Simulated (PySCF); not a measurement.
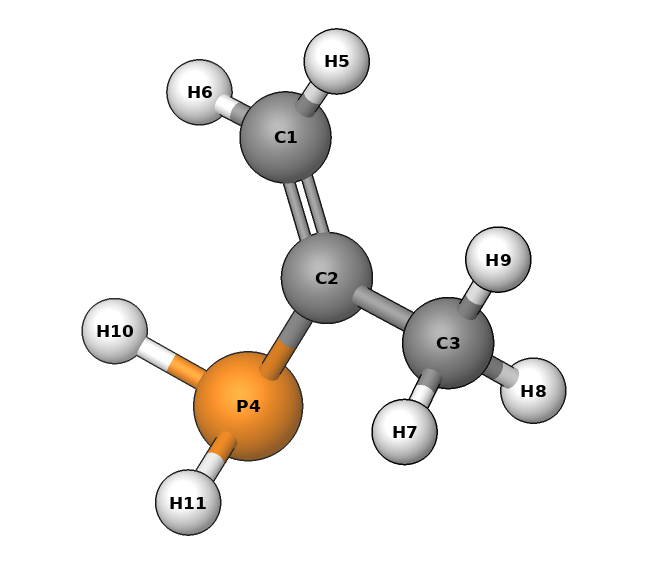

The computed structure is the end point of a GFN2-xTB optimisation. No frequency run is at hand to confirm it as a minimum. Method: B3LYP/pcJ-1 indirect spin-spin coupling, non-relativistic, gas phase (PySCF 2.14.0). Isotopes: 13C, 1H, 31P.

Give the spin–spin coupling constants of these pairs, with the number of bonds between them: P4/H11, P4/H10, C1/P4, C3/P4, P4/H6, P4/H5.

| pair | bonds apart | J (Hz) |
| --- | --- | --- |
| P4, H11 | 1 | 188.4 |
| P4, H10 | 1 | 199.2 |
| C1, P4 | 2 | 3.8 |
| C3, P4 | 2 | 26.5 |
| P4, H6 | 3 | 6.6 |
| P4, H5 | 3 | 12.2 |

The geometry is semi-empirical. Around P such bond lengths and angles can be off by a tenth of an ångström or more and by several degrees, and values that hang on the shape move with them.

The B3LYP/pcJ-1 indirect spin-spin coupling run behind this (11 atoms in its input) took 41 s (wall time) on one thread (processor not recorded).
